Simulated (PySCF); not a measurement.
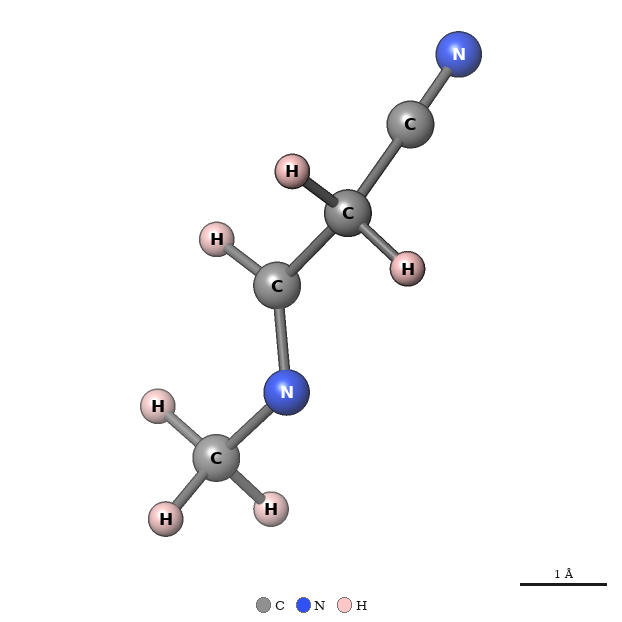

Distant atoms are faded towards the background colour. The geometry was computed by an optimisation with PBE0-D3(BJ)/def2-SVP. No frequency run is at hand to confirm it as a minimum. Masses are those of the most abundant isotopes; constants are for the rigid equilibrium geometry.

Classify the rotor and give the rotational constants (GHz).

An asymmetric top (C1): A = 14.0, B = 1.55, C = 1.46 GHz. Ray's parameter κ is −0.99, close to the prolate limit.

The PBE0-D3(BJ)/def2-SVP geometry optimisation behind this (12 atoms in its input) needed 24 s of wall time on one thread (processor not recorded).
